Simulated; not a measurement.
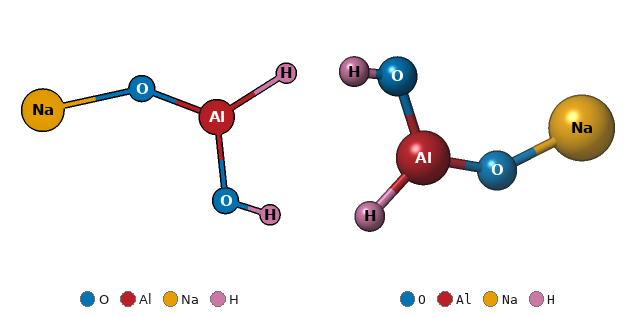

The same structure drawn twice, from different directions.

The geometry was computed by an optimisation with PBE0-D4/def2-TZVP. No frequency run is at hand to confirm it as a minimum.

What does the picture show?

The molecule is AlH2NaO2. This geometry has Cs symmetry. All atoms lie on one plane. Coordination: 2 O bent; 1 Al trigonal planar.

More results for the same structure follow; atom numbers are the same in all pictures, views and colours differ.

### Geometry

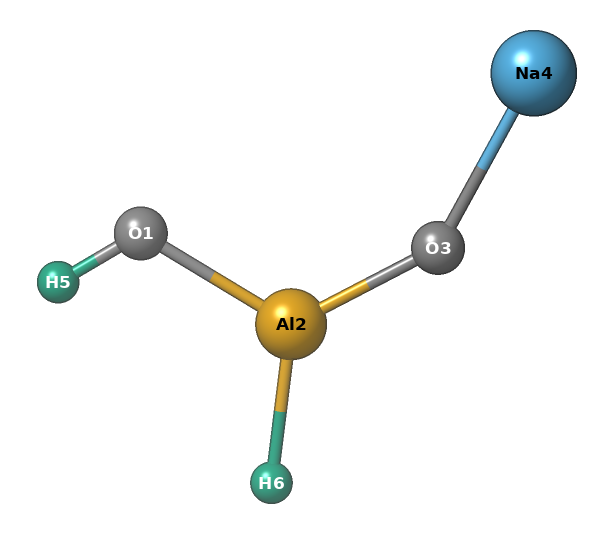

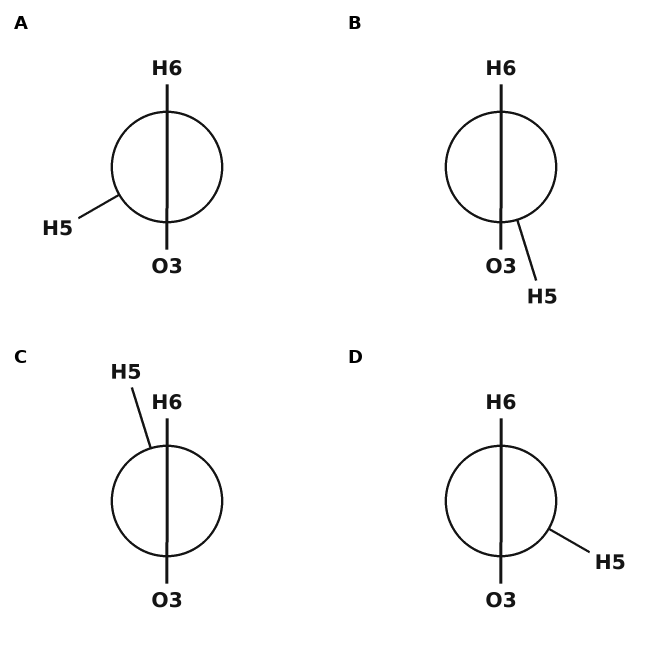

Atoms fade into the background with distance from the viewer. Bonds that would overlap in a projection are set slightly apart. No frequency run is at hand to confirm it as a minimum.

Which Newman projection shows the view along Al2–O1, with Al2 in front?

Answer. C. The torsion angle O3–Al2–O1–H5 is 180°, antiperiplanar (anti).

### Dipole moment

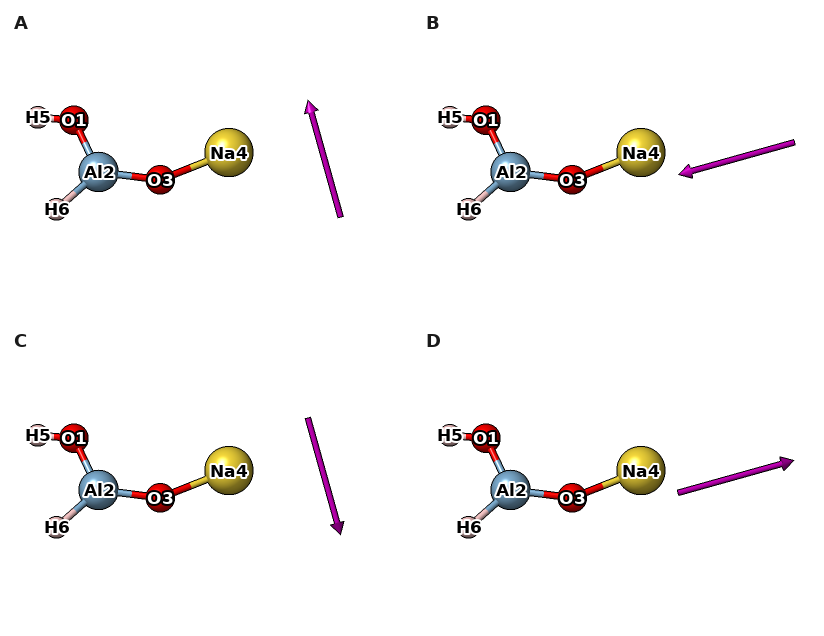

The same molecule four times, each with an arrow. No frequency run is at hand to confirm it as a minimum. Level of theory: RKS PBE0-D4/def2-TZVP.

Which arrow points along the dipole moment, from the negative to the positive end?

Answer. D. The dipole moment is 7.68 D; it points from the side of H6 to the side of Na4 (the outermost atoms at the two ends).

### Electronic properties

No frequency run is at hand to confirm it as a minimum. Properties computed with RKS PBE0-D4/def2-TZVPP.

Estimate the HOMO energy (Kohn–Sham orbital).

Answer. −6.19 eV.

Give the LUMO energy (Kohn–Sham orbital) at this level.

Answer. −1.46 eV.

### Charges

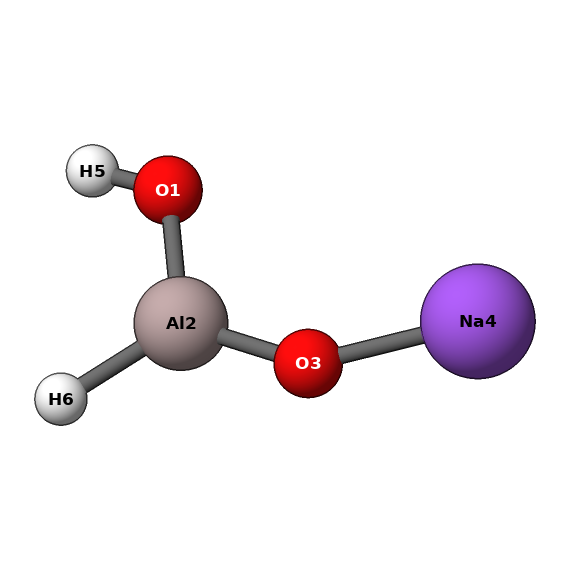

The questions are on Mulliken charges. No frequency run is at hand to confirm it as a minimum. Method: RKS PBE0-D4/def2-TZVP.

List the Mulliken charges.

| atom | value (e) |
| --- | --- |
| O1 | −0.60 |
| Al2 | 0.50 |
| O3 | −0.82 |
| Na4 | 0.76 |
| H5 | 0.30 |
| H6 | −0.14 |

Mulliken values depend strongly on the basis set and can even reverse the polarity of a bond.

Wall times with 6 atoms in the input: PBE0-D4/def2-TZVPP, 2.4 s; PBE0-D4/def2-TZVP, 48 s. They ran on 2 threads of Arm Neoverse V1. Launch command: `dft run in.yaml --threads 2 --pin off --events-out ev --progress --plain --max-ram 4352MiB`. The times give a sense of scale, and aren't a controlled comparison. The hosts were shared with other jobs. The program was a development build.
